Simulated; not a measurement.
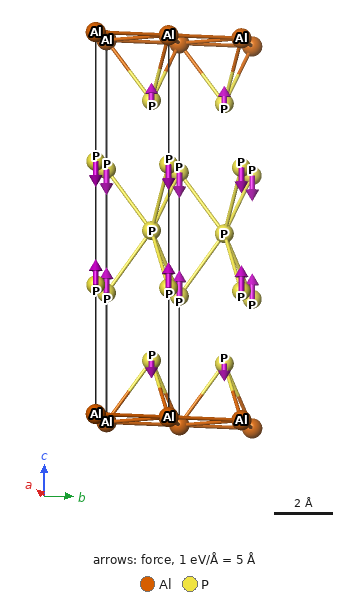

Starting geometry of a crystal of AlP5 (a generated structure, set up in P-6m2) with the computed forces as purple arrows. The picture is a ball-and-stick view of the cell of the calculation, repeated 1 × 2 × 1 with one cell outlined, seen from a free direction.

Theory: DFT PBE, scalar-relativistic, plane waves, PAW.

Input
```yaml
crystal:
  lattice:
    - [2.7579715629, 0.0, 0.0]
    - [-1.3789857815, 2.3884734364, 0.0]
    - [0.0, 0.0, 13.4702531917]
  atoms:
    - { symbol: Al, position: [0.0, 0.0, 0.0] }
    - { symbol: P, position: [0.3333333333, 0.6666666667, 0.8404417749] }
    - { symbol: P, position: [0.0, 0.0, 0.6617809426] }
    - { symbol: P, position: [0.3333333333, 0.6666666667, 0.5] }
    - { symbol: P, position: [0.0, 0.0, 0.3382190574] }
    - { symbol: P, position: [0.3333333333, 0.6666666667, 0.1595582251] }
basis:
  ecutwfc: 420
kpoints:
  mp_grid: { grid: [18, 18, 4] }
hamiltonian:
  xc: pbe
scf:
  occupations: { method: gaussian, width: 0.1 }
output:
  forces: true
  stress: true
  eigenvalues: true
relax:
  adjacent_minimum: "off"
  f_tol: 0.01
  max_steps: 80
  cell: { stress_tol: 0.05 }
```

Launched with:
```bash
dft run input.yaml --threads 1 --pin off --max-ram 2560MiB --backend cpu --events-out ev --progress --plain --runs-dir out
```

**Is this structure relaxed? If not, where do the atoms go?**

It isn't relaxed: the largest force vector, on P atoms, is 0.18 eV/Å. Measured relative to the changing cell, the final displacements run against the starting forces (cosine between the two patterns −0.86). The largest moves relative to the cell, 0.12 Å, are those of P2 and P6. P2 goes along −c. Al stays in place. Cell: a = b 2.758 → 3.318 Å (+20.3 %), c 13.470 → 9.781 Å (−27.4 %). Volume +5.1 %. Among the contacts that change: Al1–Al1 2.758 → 3.318 Å, P2–P2 2.758 → 3.318 Å, P2–P3 2.886 → 2.476 Å, P3–P4 2.699 → 2.521 Å. Bond angles that change, for instance: P2–Al1–P6 106.9° → 82.6°, Al1–P6–Al1 62.1° → 81.2°, P2–Al1–P2 62.1° → 81.2°. The space group stays P-6m2 (No. 187). After 21 accepted moves (24 points after the start) the energy has fallen by 386 meV per atom. Largest force component: 0.18 eV/Å at the start, 0.00067 eV/Å at the end. Pressure: 0.46 GPa at the start and −0.02 GPa at the end. The line search rejected the trial step at point 7 of the run, counted from 0. The SCF was repeated twice at an unchanged geometry on a basis and grid sized afresh for the cell, which shifted the energy by 15.1 meV per atom at most. The run took 19 min on 1 thread of Intel(R) Xeon(R) Processor @ 2.50GHz (Skylake/Cascade Lake) (shared host), peak memory 0.48 GiB.
